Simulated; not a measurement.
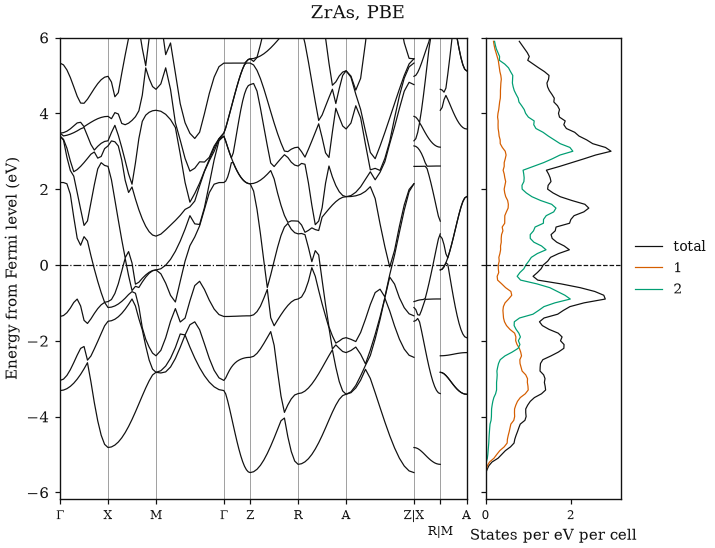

Band structure and density of states. Energies are counted from the Fermi level. The partial curves are projected on Löwdin-orthogonalised atomic shells.

The material is ZrAs, space group P4/mmm, 2 atoms in the cell.

DFT PBE, scalar-relativistic, plane waves, PAW, no spin polarisation, 18×18×10 k mesh, 420 eV cutoff.

> The numbered curves are projections. Which is which? The candidates: As 4p, Zr 4d.

1 is As 4p; 2 is Zr 4d.

> Is there a gap at the Fermi level?

A metal: 2 bands cross the Fermi level along this path.

The structure is an invented one, so it need not be a known or stable phase.

The PBE single point behind this (2 atoms in its input) took 63 s of wall time on one thread of Arm Neoverse N1, with a peak memory of 0.58 GiB. The host was shared, so the time is rough. The program was a development build.
